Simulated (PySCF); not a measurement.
**C2H10NPSi2: NMR shielding calculation**

The run: NMR shielding calculation of C2H10NPSi2. Method and program: GIAO CAM-B3LYP/pcSseg-1 NMR shielding, non-relativistic, gas phase (PySCF 2.14.0).

The geometry comes from this level: GFN2-xTB, coordinate held. Figures and captions count atoms from 1; the log counts them from 0 in places.

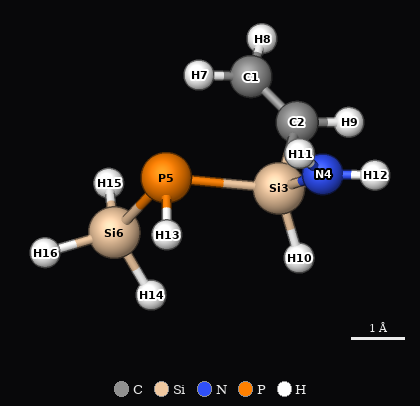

Fig. 1: The structure (ball-and-stick view, seen at an oblique angle; atoms are numbered from 1 in the order of the input).

**Results in brief**

```tsv
quantity	value
outcome	converged
total energy	−1057.224139 hartree
HOMO	−8.37 eV
LUMO	0.74 eV
dipole moment	1.32 D
isotropic shielding, C	35.9 to 42.8 ppm
isotropic shielding, Si	355.5 to 423.5 ppm
isotropic shielding, N	249.8 ppm
isotropic shielding, P	639.0 ppm
isotropic shielding, H	25.3 to 31.6 ppm
hardware	1 CPU thread, shared host
wall time	20 s
peak memory	0.91 GiB
```

**The input**
```
{"job": {"kind": "nmr", "xc": "CAM-B3LYP", "basis": "pcSseg-1", "every": 1, "pop": false}, "charge": 0, "multiplicity": 1}
C     -1.665634    -1.577797    -0.211888
C     -1.239296    -0.900439    -1.264417
Si    -0.125830     0.624410    -1.154567
N     -0.880323     2.100976    -1.597543
P      0.405575     0.913052     1.005295
Si     1.963340    -0.645468     1.287661
H     -1.381389    -1.281232     0.788343
H     -2.309767    -2.441556    -0.282552
H     -1.548816    -1.219050    -2.252378
H      1.025684     0.433878    -2.054563
H     -1.191743     2.770405    -0.916464
H     -1.242545     2.285824    -2.515331
H      1.296240     1.935730     0.757482
H      2.869436    -0.802396     0.145968
H      1.279360    -1.914511     1.530830
H      2.743963    -0.251483     2.461023
```

The first line tells a small driver script what to run in PySCF; the rest is the geometry in Å.

Launch command:
```bash
OMP_NUM_THREADS=1 python <driver script> task.json out
```

**Log**
```
coarse grid: 14312 points
cycle   1  E = -1057.1354167981  dE =  3.951e-01  |g| = 4.666e-01  |ddm| = 3.537e+00
cycle   2  E = -1057.1447602316  dE = -9.343e-03  |g| = 4.599e-01  |ddm| = 7.149e-01
cycle   3  E = -1057.1885218339  dE = -4.376e-02  |g| = 5.000e-02  |ddm| = 3.554e-01
cycle   4  E = -1057.1890255723  dE = -5.037e-04  |g| = 2.464e-02  |ddm| = 7.152e-02
cycle   5  E = -1057.1891767076  dE = -1.511e-04  |g| = 2.994e-03  |ddm| = 2.449e-02
cycle   6  E = -1057.1891795534  dE = -2.846e-06  |g| = 8.903e-04  |ddm| = 5.346e-03
final grid: 122912 points
cycle   7  E = -1057.2241358599  dE = -1.464e-05  |g| = 3.981e-03  |ddm| = 1.164e-02
cycle   8  E = -1057.2241362468  dE = -3.869e-07  |g| = 3.842e-03  |ddm| = 5.735e-03
cycle   9  E = -1057.2241393434  dE = -3.097e-06  |g| = 4.024e-04  |ddm| = 2.639e-03
cycle  10  E = -1057.2241393753  dE = -3.188e-08  |g| = 1.036e-04  |ddm| = 4.022e-04
cycle  11  E = -1057.2241393780  dE = -2.790e-09  |g| = 3.272e-05  |ddm| = 1.329e-04
cycle  12  E = -1057.2241393783  dE = -2.633e-10  |g| = 8.381e-06  |ddm| = 4.093e-05
```

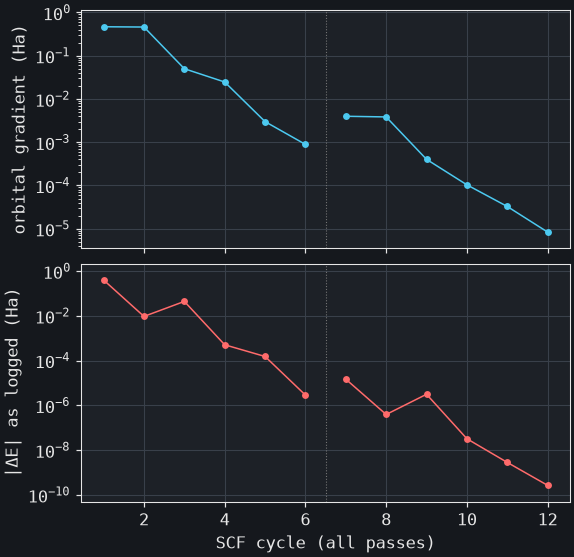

Fig. 2: Convergence of the self-consistent field: orbital gradient and size of the energy change against the SCF cycle. The dotted line marks the change from a coarse to the final integration grid. The first 6 cycles use a coarse grid, the final grid takes over at cycle 7, and the field converges after 12 cycles in all.

```
converged SCF energy = -1057.2241393783

GIAO shielding tensors (ppm)
atom      isotropic    diamagn.    paramagn.     s11        s22        s33       span
  0 C       42.775     255.811    -213.036    -83.661     46.008    165.978    249.639
  1 C       35.885     263.972    -228.087    -89.209     24.046    172.819    262.028
  2 Si     355.486     880.664    -525.178    331.645    338.013    396.799     65.155
  3 N      249.788     316.958     -67.171    213.341    252.213    283.809     70.468
  4 P      638.995     971.637    -332.642    554.881    627.519    734.587    179.706
  5 Si     423.478     880.327    -456.849    390.749    419.815    459.870     69.122
  6 H       25.891      34.758      -8.867     22.439     24.542     30.691      8.252
  7 H       25.544      29.245      -3.701     23.373     24.774     28.486      5.113
  8 H       25.325      30.611      -5.286     23.266     25.276     27.433      4.167
  9 H       26.464      30.863      -4.399     23.358     24.781     31.253      7.895
 10 H       31.221      31.802      -0.580     23.167     29.442     41.055     17.888
 11 H       31.383      29.595       1.789     23.300     26.614     44.236     20.936
 12 H       31.638      32.286      -0.648     25.193     28.965     40.756     15.563
 13 H       27.723      29.763      -2.039     23.724     26.060     33.386      9.662
 14 H       28.008      30.355      -2.347     24.089     26.705     33.231      9.142
 15 H       27.724      29.125      -1.401     23.953     25.165     34.053     10.100
```

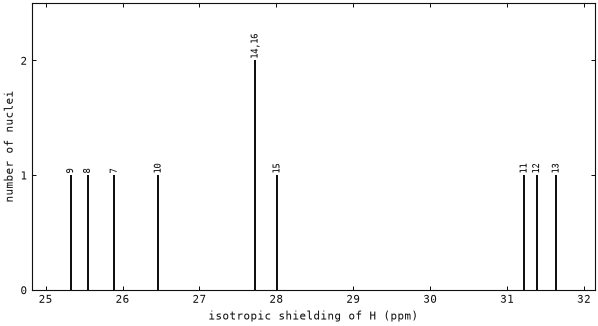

Fig. 3: Isotropic shieldings of the hydrogen nuclei in this fixed geometry, labelled by atom number; shielding grows to the right, so chemical shift grows to the left. The least shielded is H9 (25.3 ppm), the most shielded H13 (31.6 ppm).

Hardware used: one thread of Intel Xeon 6975P-C. The machine was shared with other jobs.
